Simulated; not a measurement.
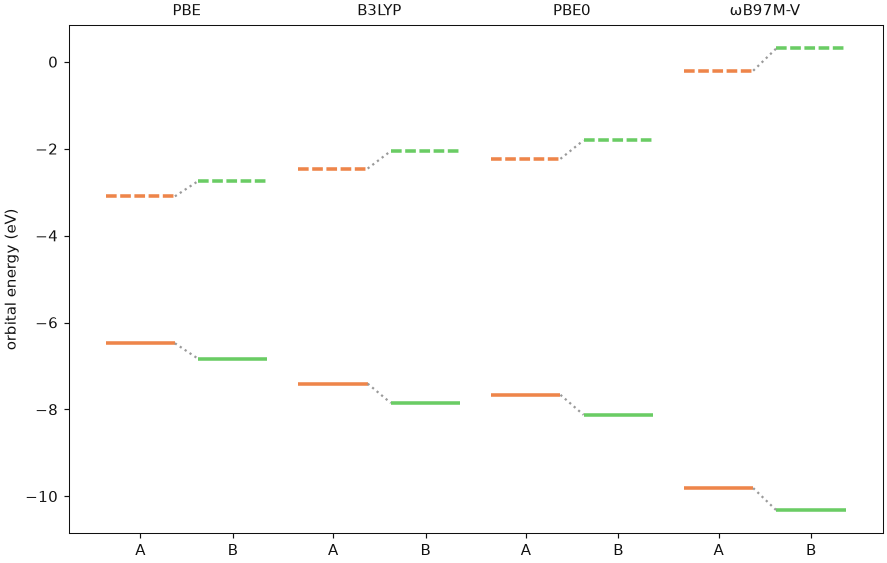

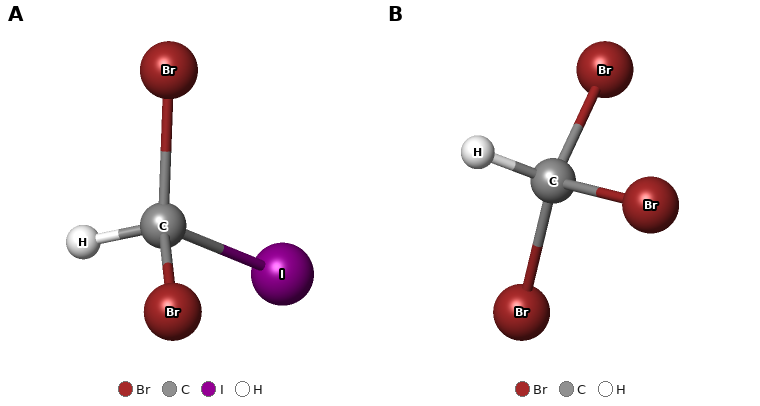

One change: A, CHBr₂I (SMILES BrC(Br)I), becomes B, CHBr₃ (SMILES BrC(Br)Br). I on C is replaced by Br. HOMO (solid) and LUMO (dashed) computed in def2-TZVPP at PBE0-D4/def2-TZVP geometries, both minima by their frequencies, gas phase. Empty levels above zero depend strongly on the basis.

What does the change do to HOMO and LUMO?

PBE: the HOMO falls by 0.36 eV, the LUMO rises by 0.35 eV, and the separation goes from 3.38 to 4.09 eV. B3LYP: the HOMO falls by 0.45 eV, the LUMO rises by 0.40 eV, and the separation goes from 4.95 to 5.80 eV. PBE0: the HOMO falls by 0.46 eV, the LUMO rises by 0.43 eV, and the separation goes from 5.43 to 6.32 eV. ωB97M-V: the HOMO falls by 0.51 eV, the LUMO rises by 0.51 eV, and the separation goes from 9.61 to 10.63 eV.

Do the functionals agree on the effect?

They agree on the direction for both levels; the HOMO shift lies between −0.51 and −0.36 eV and the LUMO shift between 0.35 and 0.51 eV, while the separations themselves differ by up to 6.5 eV between functionals.

Known limits of this run: core potentials past krypton; spin-orbit coupling is left out, and with I it can shift these values.
